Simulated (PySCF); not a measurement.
# C₅H₇N₃Si (SMILES C#Cc1nnc([SiH3])n1C): what the fields show

```tsv
atom	x (Å)	y (Å)	z (Å)
C	3.5979	-0.8015	0.0059
C	2.4132	-0.9178	-0.1528
C	1.0243	-1.0303	-0.3190
N	0.3728	-2.0756	-0.7752
N	-0.9236	-1.7813	-0.7682
C	-1.0856	-0.5618	-0.3116
Si	-2.7412	0.2854	-0.1040
N	0.1367	-0.0335	-0.0079
C	0.4248	1.2732	0.5027
H	4.6363	-0.7261	0.1324
H	-3.7843	-0.6150	-0.5638
H	-2.6977	1.5366	-0.8719
H	-2.8843	0.6254	1.3181
H	-0.1711	1.4658	1.3963
H	1.4844	1.3309	0.7521
H	0.1897	2.0347	-0.2446
```

Geometry: GFN2-xTB.

Computed with PBE0/pcSseg-1, SCF density, gas phase, non-relativistic (PySCF).

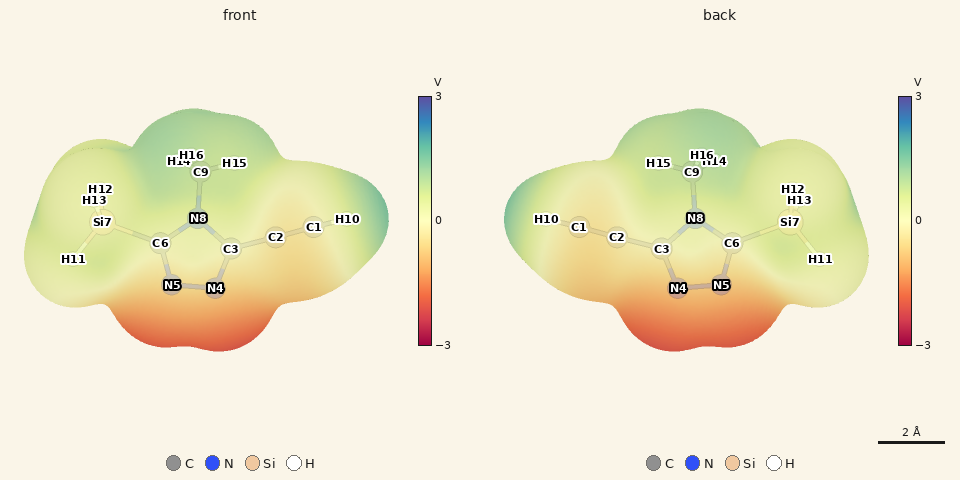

Figure 1. The electrostatic potential painted on the density surface at 0.001 e/bohr³, seen from the front and from behind; red is negative and blue positive.

### Which sites attract a positive test charge, and which a negative one?

A positive charge is drawn to the negative regions and a negative charge to the positive ones. The most negative region (about −2.0 V, or −46 kcal/mol for a unit charge) lies over N4, the most positive (about +1.5 V, or +35 kcal/mol for a unit charge) over H10. N4 is a likely acceptor of a hydrogen bond.

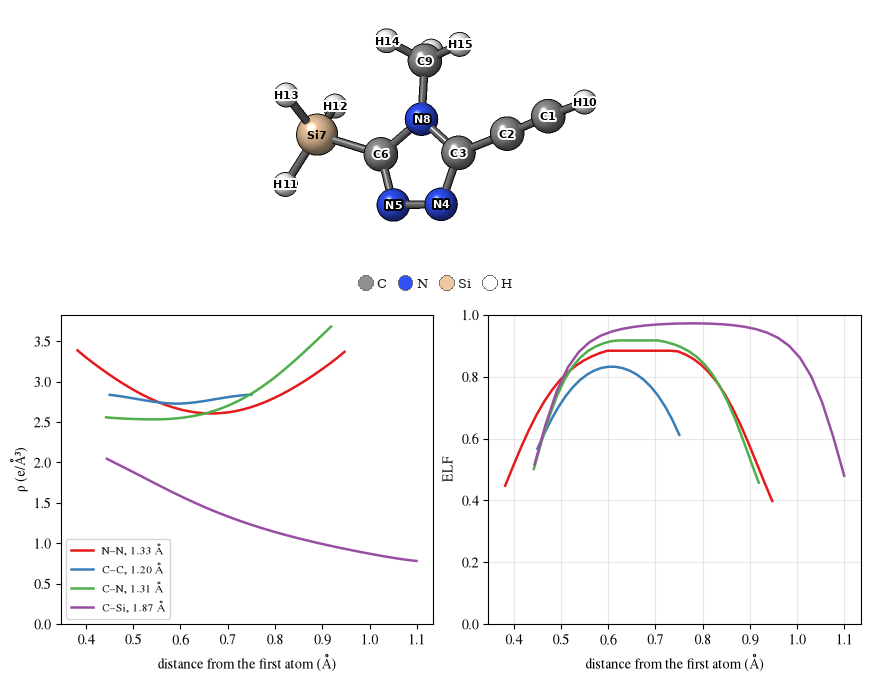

Figure 2. Total electron density and ELF along straight lines between neighbouring atoms. The curves leave out the atomic cores. The structure is drawn too.

### What kind of bonding do the profiles show?

N–N (1.33 Å): the density is about 2.6 e/Å³ at the midpoint; the ELF peaks at about 0.90 between the atoms: a covalent bond.
C–C (1.20 Å): the density is about 2.7 e/Å³ at the midpoint; the ELF peaks at about 0.85 between the atoms: a multiple bond.
C–N (1.31 Å): the density is about 2.6 e/Å³ at the midpoint; the ELF peaks at about 0.90 between the atoms; a covalent bond.
C–Si (1.87 Å): ρ is about 0.95 e/Å³ halfway; the ELF peaks at about 1 between the atoms (a shared electron pair).

The PBE0/pcSseg-1 NMR shielding run behind this (16 atoms in its input) needed 37 s of wall time on one thread of Arm Neoverse V1, with a peak memory of 0.9 GiB. The host was shared with other jobs, which can slow a run.
